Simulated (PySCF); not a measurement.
# Run report: C2H10Si2, geometry relaxation

The run: geometry relaxation of C2H10Si2. Method and program: PBE0-D3(BJ)/def2-SVP geometry optimisation, gas phase (PySCF 2.14.0).

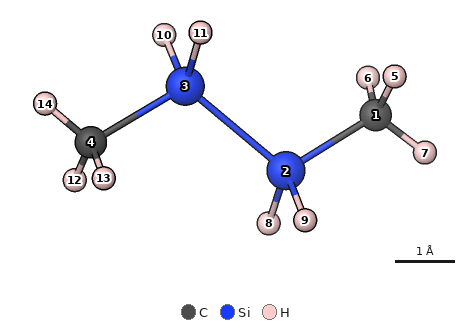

Fig. 1: The input geometry (ball-and-stick view, seen at a tilt; atoms are numbered from 1 in the order of the input).

### Input
```
{"job": {"xc": "PBE0", "basis": "def2-SVP", "d3": "d3bj", "grid": 1, "shake": 0.01, "kind": "geom"}, "charge": 0, "multiplicity": 1}
C     -2.506290     0.134770     0.279270
Si    -0.914900    -0.652570    -0.309650
Si     0.889080     0.646190     0.297250
C      2.558890    -0.157970    -0.282370
H     -2.651410     1.142420    -0.169010
H     -2.544900     0.277770     1.353230
H     -3.384300    -0.432680    -0.004850
H     -0.858650    -2.000950     0.255790
H     -1.023220    -0.835180    -1.743860
H      1.020930     0.838520     1.771350
H      0.865300     2.003580    -0.253770
H      2.655520    -1.146990     0.162930
H      2.509610    -0.265580    -1.368550
H      3.377200     0.433590     0.004470
```

The first line tells a small driver script what to run in PySCF; the rest is the geometry in Å.

Machine: 1 CPU thread, shared host.

Launch command:
```bash
OMP_NUM_THREADS=1 python <driver script> task.json out
```

### Output
```
step   0  E = -660.63551127  max force = 0.048103
step   1  E = -660.64307547  max force = 0.007046
step   2  E = -660.64365593  max force = 0.002305
step   3  E = -660.64373158  max force = 0.000581
step   4  E = -660.64374187  max force = 0.000259
optimisation converged
```

### Trajectory as extended XYZ (Å, eV, eV/Å), 5 frames, from step=0 to step=4
```
14
Properties=species:S:1:pos:R:3:forces:R:3 step=0 energy=-17976.80792
C    -2.5063    0.1348    0.2793   -0.1230   1.0174  -0.4216
Si   -0.9149   -0.6526   -0.3096   -0.6333   0.3399   0.5517
Si    0.8891    0.6462    0.2973    1.6964  -0.5755   0.1118
C     2.5589   -0.1580   -0.2824   -2.4736  -0.5405  -0.2324
H    -2.6514    1.1424   -0.1690    0.1804  -0.2721   0.0837
H    -2.5449    0.2778    1.3532    0.0988  -0.0202   0.6138
H    -3.3843   -0.4327   -0.0049   -0.4159  -0.5022  -0.1756
H    -0.8587   -2.0010    0.2558    0.2705  -0.6090   0.3345
H    -1.0232   -0.8352   -1.7439    0.1426  -0.0241  -0.9933
H     1.0209    0.8385    1.7713   -0.2692  -0.0832   0.1906
H     0.8653    2.0036   -0.2538   -0.2725   0.5585  -0.3511
H     2.6555   -1.1470    0.1629    0.0782  -0.3740   0.1236
H     2.5096   -0.2656   -1.3685    0.2125  -0.0378  -0.2706
H     3.3772    0.4336    0.0045    1.5080   1.1227   0.4348
14
Properties=species:S:1:pos:R:3:forces:R:3 step=1 energy=-17977.01375
C    -2.3693    0.4532    0.4454   -0.0700  -0.0555   0.0964
Si   -0.7984   -0.4083   -0.1376    0.2168  -0.1329  -0.1671
Si    1.1789    0.7540    0.3766   -0.1872   0.0562  -0.1616
C     2.7302   -0.0563   -0.3473    0.1803   0.3623   0.3125
H    -2.4501    1.4485   -0.0111    0.0038   0.0871  -0.0540
H    -2.3812    0.5830    1.5389    0.0350  -0.0259  -0.0156
H    -3.2643   -0.1242    0.1611    0.0654   0.0072   0.0063
H    -0.6671   -1.7807    0.4625   -0.1048   0.0335  -0.0270
H    -0.8402   -0.5812   -1.6334   -0.0438  -0.0219   0.0967
H     1.2514    0.8599    1.8698    0.1286   0.0229   0.0106
H     1.0385    2.1467   -0.1714    0.0573  -0.0153   0.0614
H     2.8633   -1.0716    0.0516    0.0281  -0.0451  -0.0056
H     2.6790   -0.1107   -1.4447   -0.0190   0.0134   0.0072
H     3.6181    0.5532   -0.0617   -0.2905  -0.2862  -0.1603
14
Properties=species:S:1:pos:R:3:forces:R:3 step=2 energy=-17977.02954
C    -2.3538    0.4488    0.4454   -0.0348   0.0491   0.0204
Si   -0.7903   -0.4154   -0.1514    0.0993  -0.0495  -0.0509
Si    1.1700    0.7683    0.3731   -0.1185   0.0230  -0.0211
C     2.7125   -0.0506   -0.3350    0.0746   0.0762   0.0912
H    -2.4357    1.4484   -0.0092   -0.0044  -0.0108   0.0071
H    -2.3516    0.5708    1.5392    0.0166  -0.0077  -0.0020
H    -3.2484   -0.1288    0.1661    0.0039  -0.0009   0.0016
H    -0.6845   -1.7870    0.4482   -0.0303   0.0015  -0.0074
H    -0.8494   -0.5907   -1.6415   -0.0055  -0.0118   0.0161
H     1.2744    0.8768    1.8654    0.0284   0.0194   0.0003
H     1.0458    2.1618   -0.1703    0.0100   0.0026   0.0261
H     2.8400   -1.0677    0.0649   -0.0056  -0.0109  -0.0181
H     2.6555   -0.1089   -1.4317    0.0011  -0.0163  -0.0181
H     3.6044    0.5396   -0.0645   -0.0348  -0.0641  -0.0453
14
Properties=species:S:1:pos:R:3:forces:R:3 step=3 energy=-17977.03160
C    -2.3472    0.4484    0.4480   -0.0021   0.0166  -0.0054
Si   -0.7865   -0.4185   -0.1595    0.0092  -0.0086  -0.0020
Si    1.1634    0.7764    0.3704   -0.0015  -0.0115   0.0018
C     2.7076   -0.0494   -0.3309   -0.0095   0.0090   0.0032
H    -2.4319    1.4494   -0.0022   -0.0032  -0.0026   0.0053
H    -2.3339    0.5651    1.5422    0.0076  -0.0028   0.0035
H    -3.2437   -0.1282    0.1738   -0.0053  -0.0008   0.0044
H    -0.6913   -1.7905    0.4395   -0.0007  -0.0024  -0.0003
H    -0.8512   -0.5956   -1.6478    0.0037  -0.0020  -0.0041
H     1.2770    0.8899    1.8620   -0.0058   0.0085  -0.0020
H     1.0432    2.1708   -0.1696   -0.0041   0.0027   0.0035
H     2.8279   -1.0673    0.0695   -0.0152  -0.0057  -0.0046
H     2.6496   -0.1142   -1.4279   -0.0030  -0.0119  -0.0050
H     3.6057    0.5290   -0.0690    0.0299   0.0116   0.0018
14
Properties=species:S:1:pos:R:3:forces:R:3 step=4 energy=-17977.03188
C    -2.3440    0.4490    0.4507    0.0029   0.0017  -0.0073
Si   -0.7854   -0.4193   -0.1623   -0.0098   0.0002   0.0026
Si    1.1619    0.7785    0.3681    0.0133  -0.0064   0.0034
C     2.7058   -0.0496   -0.3311   -0.0018   0.0030  -0.0076
H    -2.4303    1.4509    0.0031   -0.0007  -0.0009   0.0032
H    -2.3244    0.5632    1.5451    0.0036  -0.0005   0.0023
H    -3.2424   -0.1265    0.1804   -0.0029   0.0010   0.0048
H    -0.6913   -1.7915    0.4362    0.0031  -0.0011   0.0004
H    -0.8513   -0.5965   -1.6507    0.0024   0.0010  -0.0021
H     1.2745    0.8952    1.8596   -0.0073   0.0032  -0.0004
H     1.0407    2.1729   -0.1716   -0.0048   0.0009  -0.0024
H     2.8207   -1.0677    0.0707   -0.0076  -0.0020  -0.0005
H     2.6469   -0.1182   -1.4280   -0.0030  -0.0052   0.0005
H     3.6075    0.5251   -0.0715    0.0126   0.0053   0.0030
```

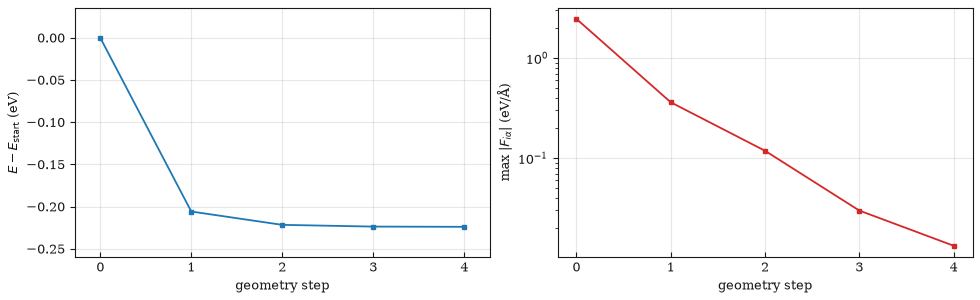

Fig. 2: Progress of the relaxation, step by step (steps are counted from 0).

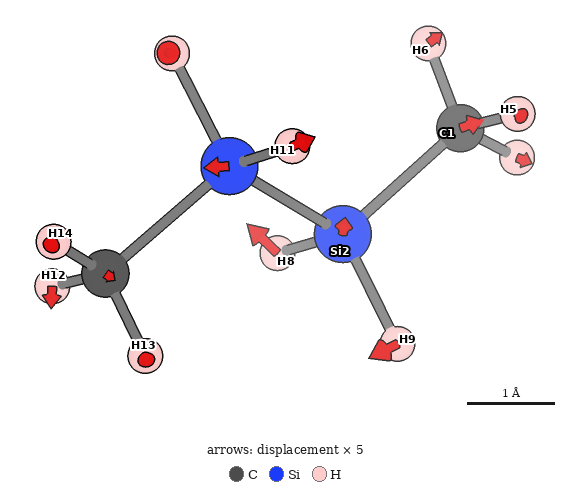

Fig. 3: The starting structure with the displacements as red arrows, magnified 5 times (ball-and-stick view, seen at a tilt). The two geometries are laid on each other by the best rigid fit. After 4 geometry steps the energy has fallen by 0.224 eV. The largest force component goes from 2.5 to 0.013 eV/Å. H8 moves most after the best rigid fit: 0.10 Å. Largest moves by element: H 0.10 Å, Si 0.06 Å, C 0.06 Å. Distances before and after: Si3–C4 1.942 → 1.886 Å, C4–H14 1.050 → 1.100 Å, Si2–H9 1.450 → 1.500 Å, Si2–Si3 2.304 → 2.347 Å. Among the angles that change: Si2–Si3–H10 113.7° → 109.1°, C4–Si3–H10 105.8° → 109.9°, Si3–Si2–H8 112.8° → 108.9°. (Atoms are counted from 1 in the order of the input.)

### Results in brief

```csv
quantity,value
outcome,converged
total energy,−660.643742 hartree
dipole moment,0.04 D
point group,C2
wall time,24 s
peak memory,0.46 GiB
```

Hardware used: one thread of Arm Neoverse V1. The machine was shared with other jobs.
